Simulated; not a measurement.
# Converging the field response of a CsCaF3 (001), CsF faces film, part 3 of 3

Aim: a convergence study of the equivalent conductor thickness of a CsCaF3 (001), CsF faces film, with the cost of each setting.

Plane-wave DFT, PBE, built-in PAW (the session's first sound run).

So far, equivalent conductor thickness p/(ε₀AE) (Å): step 2 (run, setting first choice, PBE) 7.00; step 17 (run, box 27 Å (run 7), PBE) 7.00; step 18 (run, box 27 Å (run 8), PBE) 7.00; step 19 (LDA) 7.06; step 20 (r2SCAN) 6.78.

**21. Single point, box 27 Å (run 7)**

This step: plane-wave DFT, PBE, norm-conserving.

input.yaml reads:

```yaml
crystal:
  lattice:
    - [4.52, 0.0, 0.0]
    - [0.0, 4.52, 0.0]
    - [0.0, 0.0, 27.04]
  atoms:
    - { symbol: Cs, position: [0.0, 0.0, 0.3328402367] }
    - { symbol: F, position: [0.5, 0.5, 0.3328402367] }
    - { symbol: Ca, position: [0.5, 0.5, 0.4164201183] }
    - { symbol: F, position: [0.0, 0.5, 0.4164201183] }
    - { symbol: F, position: [0.5, 0.0, 0.4164201183] }
    - { symbol: Cs, position: [0.0, 0.0, 0.5] }
    - { symbol: F, position: [0.5, 0.5, 0.5] }
    - { symbol: Ca, position: [0.5, 0.5, 0.5835798817] }
    - { symbol: F, position: [0.0, 0.5, 0.5835798817] }
    - { symbol: F, position: [0.5, 0.0, 0.5835798817] }
    - { symbol: Cs, position: [0.0, 0.0, 0.6671597633] }
    - { symbol: F, position: [0.5, 0.5, 0.6671597633] }
kpoints:
  mp_grid: { grid: [6, 6, 1] }
hamiltonian:
  xc: pbe
  pseudopotentials: { kind: nc }
scf:
  occupations: { method: fixed }
  convergence: { dr2_threshold: 1.0e-10 }
efield:
  axis: 3
  dipole_correction: true
  ramp_position: 0.97
  ramp_width: 0.06
  amplitude: 0.1
output:
  write_potential: true
  write_density: true
  volumetric_format: npy
```

Started as:

```
> dft run input.yaml --threads 4 --pin off --max-ram 6144MiB --backend cpu --events-out ev --progress --plain --runs-dir out
```

Numbers of over 12 decimals in the logs are rounded to 6 here.

The program printed:

```text
[...]
Crystal: 12 atoms, lattice volume = 552.438 Å³
Basis set: ecut = 1320 eV, 60241 PW (Γ)
Bands: 60, of which v1, the nominal top of the filled ones, is band 48 counted from 1 (47 counted from 0)
Symmetry: 8 space group operations
k-points: 10 of 36
[...]
k-point 0: bands = [... 44 lower, -2.2610, -2.1141, -1.8952, -1.8952, 2.8906, 3.6459, 3.8658, 4.9143, ... 8 higher]
  k-point 1: bands = [... 44 lower, -2.3075, -2.1250, -1.9581, -1.9453, 3.1011, 3.8685, 4.0874, 5.1865, ... 8 higher]
  k-point 2: bands = [... 44 lower, -2.3673, -2.1398, -2.0826, -2.0254, 3.6791, 4.4439, 4.6961, 5.3795, ... 8 higher]
  k-point 9: bands = [... 44 lower, -2.1651, -2.1549, -1.7987, -1.7987, 5.3994, 5.3994, 5.8037, 5.8390, ... 8 higher]
[key lines of the parts left out:]
SCF converged after 13 iterations
Free energy (F): -8819.449796 eV
Fermi energy:    -1.798652 eV
Dipole field:    D = 0.025877 V/Å  (p = 0.079002 e·Å, saw-weighted, corrected)
```

Wall time 25 s (4 threads of AMD EPYC 9R45, shared host); peak memory 4.5 GiB.

The dipole corresponds to a conductor 6.997 Å thick, +0.00 % from the first choice, at 6.6 times its CPU time.

**22. Run, box 27 Å (run 10)**

This step: plane-wave DFT, PBE, JTH PAW.

Changes to input.yaml since step 21:

```diff
@@ -22,3 +22,3 @@
   xc: pbe
-  pseudopotentials: { kind: nc }
+  pseudopotentials: { kind: paw, source: jth }
 scf:
```

The program printed:

```text
[...]
k-point 0: bands = [... 44 lower, -2.2624, -2.1175, -1.8955, -1.8955, 2.8788, 3.6364, 3.8389, 4.8967, ... 8 higher]
  k-point 1: bands = [... 44 lower, -2.3098, -2.1283, -1.9593, -1.9466, 3.0892, 3.8587, 4.0603, 5.1681, ... 8 higher]
  k-point 2: bands = [... 44 lower, -2.3715, -2.1431, -2.0853, -2.0285, 3.6677, 4.4345, 4.6687, 5.3726, ... 8 higher]
  k-point 9: bands = [... 44 lower, -2.1683, -2.1573, -1.8010, -1.8010, 5.3921, 5.3921, 5.7957, 5.8300, ... 8 higher]
[key lines of the parts left out:]
SCF converged after 15 iterations
Free energy (F): -26281.813865 eV
Fermi energy:    -1.801023 eV
Dipole field:    D = 0.025834 V/Å  (p = 0.078870 e·Å, saw-weighted, corrected)
```

The job ended after 31 s (4 threads; peak memory 5.2 GiB).

The dipole corresponds to a conductor 6.986 Å thick, -0.17 % from the first choice, at 8.0 times its CPU time.

**23. Comparing the runs**

Times are for 4 threads of AMD EPYC 9R45, shared host. The runs compared:

```
no.                         setting  equivalent conductor thickness p/(ε₀AE) (Å)    time  memory (GiB)
  1                    first choice                                        6.997   4.5 s           1.2
  2                   cutoff 250 eV                                        6.958   1.8 s          0.70
  3                   cutoff 330 eV                                        6.990   2.7 s          0.90
  4                   cutoff 600 eV                                        6.998   7.1 s           1.8
  5                        mesh 1x1                                        7.328  0.62 s          0.54
  6                        mesh 2x2                                        7.009   1.1 s          0.87
  7                        mesh 3x3                                        6.998   1.6 s          0.82
  8                      mesh 12x12                                        6.997    12 s           1.6
  9                     vacuum 10 Å                                        6.996   2.8 s          0.91
 10                     vacuum 14 Å                                        6.998   3.4 s           1.0
 11                     vacuum 26 Å                                        6.997   5.2 s           1.4
 12                 field 0.005 V/Å                                        6.997   3.8 s           1.2
 13                  field 0.03 V/Å                                        6.997   3.9 s           1.2
 14                   field 0.3 V/Å                                        7.000     4 s           1.2
 15          SCF threshold 1e-04 eV                                        6.992   3.6 s           1.2
 16          SCF threshold 1e-06 eV                                        6.996   3.7 s           1.2
 17          SCF threshold 1e-08 eV                                        6.997   3.8 s           1.2
 18        LDA, built-in PAW (420 eV)                                        7.056   3.9 s           1.1
 19     r2SCAN, built-in PAW (500 eV)                                        6.780   7.6 s           2.2
 20  PBE, norm-conserving (1320 eV)                                        6.997    25 s           4.5
 21          PBE, JTH PAW (1500 eV)                                        6.986    31 s           5.2
```

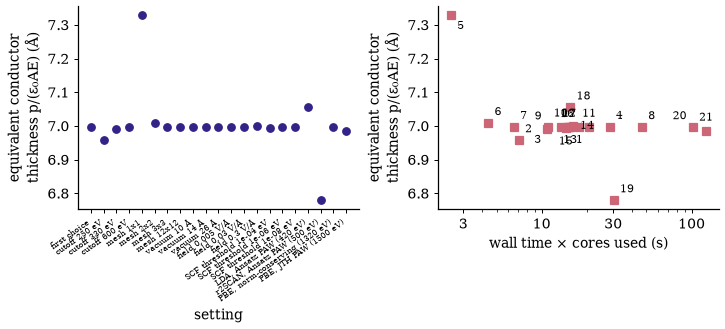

The series as plots; the last panel sets the first result against cost, with the runs numbered as in the table.

**24. Summary of results**

- equivalent conductor thickness, first choice: 6.997 Å
- equivalent conductor thickness, cutoff 600 eV: 6.998 Å
- equivalent conductor thickness, mesh 1x1: 7.328 Å
- equivalent conductor thickness, vacuum 26 Å: 6.997 Å
- equivalent conductor thickness, LDA, built-in PAW (420 eV): 7.056 Å
- equivalent conductor thickness, r2SCAN, built-in PAW (500 eV): 6.780 Å

**Reading.** The first choice gives 7.00 Å. Numerical settings off by more than 1 % against it: mesh 1x1 (+4.7 %). The cheapest single change that stays within 0.5 % is mesh 2x2, at 26 % of the CPU time. Functionals and files move it by +0.8 % (LDA, built-in PAW (420 eV)), -3.1 % (r2SCAN, built-in PAW (500 eV)), under 0.1 % (PBE, norm-conserving (1320 eV)) and -0.2 % (PBE, JTH PAW (1500 eV)). The film is symmetric and its atoms are held, so the dipole is the electronic response to the field alone. Times of a few seconds on a shared host rank the settings only roughly. In 2 runs of the series (cutoff 250 eV and vacuum 10 Å) the program warns that electrons reach the sawtooth's ramp, which makes dipole and work function less sure.

[Logs are printed without paths, hosts, clocks, repeated set-up lines and the standing remarks that a program may print on its own settings, such as how far it seeks lower states.]

[Hosts, paths, dates, database ids (printed as entryN), source tags and the programs' standing remarks are cut or masked in the printed files.]

[Maps of the electrostatic potential energy from the program leave out the sawtooth potential of an applied field or a dipole correction, so their vacuum need not be flat; planar profiles and work functions include it.]
